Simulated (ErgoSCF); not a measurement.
# F2 (fluorine): BPW91(Ergo)/6-311+G(d,p)

Aim: the energy difference between two shapes of F2 (fluorine) at BPW91(Ergo)/6-311+G**, from 2 runs. 

The calculation is run with ErgoSCF 3.8.

2 further runs of the same task are left out: 2 set aside as unsound or not needed.

### 1 Starting point

F2: 2 atoms, total charge 0, spin state singlet. SMILES: `FF`. The shape is that of a PBE0-D4/def2-TZVP optimisation.

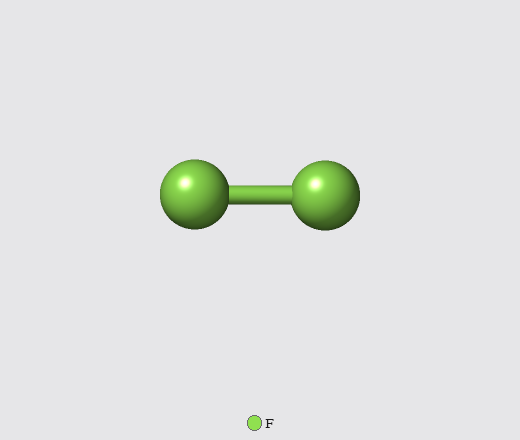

Viewed from a chosen angle; fluorine green.

### 2 A single-point energy at BPW91(Ergo)/6-311+G(d,p)

ergo.in reads:

```
set_nthreads("env")
scf.max_number_of_iterations = 150
scf.output_mulliken_pop = 1
scf.use_diagonalization = 1
tmpdir = "."
basis = "6-311+G**"
spin_polarization = 0
molecule_inline
F  -1.10341108 0.40137783 -0.55746921
F  1.10341108 -0.40137783 0.55746921
EOF
run "BPW91"
```

The basis set 6-311+G** is read from a file made from the Basis Set Exchange's data (not shown).

Run with:

```bash
ergo ergo.in
```

What it wrote (excerpt; [...] marks lines left out):

```text
[...]
INDF Weighted mixed functional:
[...]
INSC Energy   1 =       -106.62728535704
[...]
INDE E_LUMO =         -0.19798843047
[...]
INSC Energy  13 =       -199.56140870091  ( diff     -0.000000000133269 )
[...]
RESC CONVERGED after  13 iterations.
RESC FINAL ENERGY:       -199.56140870091
[...]
INSC SCF: dipole_moment_x [atomic units] =      -0.00000000
INSC SCF: dipole_moment_y [atomic units] =       0.00000000
INSC SCF: dipole_moment_z [atomic units] =      -0.00000000
[...]
```

Run time: 1.6 s. Hardware: 1 thread of Arm Neoverse V1, shared host; peak memory 0.26 GiB.

### 3 The distorted shape at the same level

ergo.in reads:

```
set_nthreads(1)
molecule_inline
F     -1.07293547     0.48877199    -0.31090719
F      1.23368313    -0.62131927     0.62634972
EOF
scf.use_diagonalization = 1
tmpdir = "."
scf.output_mulliken_pop = 1
basis = "6-311+G**"
scf.max_number_of_iterations = 150
run "BPW91"
```

The basis set 6-311+G** is read from a file made from the Basis Set Exchange's data (not shown).

Run with:

```bash
ergo ergo.in
```

What it wrote (excerpt; [...] marks lines left out):

```text
[...]
INDF Weighted mixed functional:
[...]
INSC Energy   1 =       -106.57729107428
[...]
INDE E_LUMO =         -0.24016151895
[...]
INSC Energy  13 =       -199.56322690184  ( diff     -0.000000000128438 )
[...]
RESC CONVERGED after  13 iterations.
RESC FINAL ENERGY:       -199.56322690184
[...]
INSC SCF: dipole_moment_x [atomic units] =       0.00000000
INSC SCF: dipole_moment_y [atomic units] =      -0.00000000
INSC SCF: dipole_moment_z [atomic units] =       0.00000000
[...]
```

Wall time 1.6 s (1 thread of Arm Neoverse V1, shared host); peak memory 0.26 GiB.

### 4 Summary of results

Level: BPW91(Ergo)/6-311+G**.

```
                              quantity          value
             first shape: total energy  -199.56141 Eh
            first shape: dipole moment         0.00 D
         distorted shape: total energy  -199.56323 Eh
        distorted shape: dipole moment         0.00 D
energy change with the atoms displaced      -0.049 eV
```

**Reading.** With the atoms displaced the energy falls by 0.05 eV (1.1 kcal/mol). The first shape isn't relaxed at this level, so the change isn't measured from a minimum.
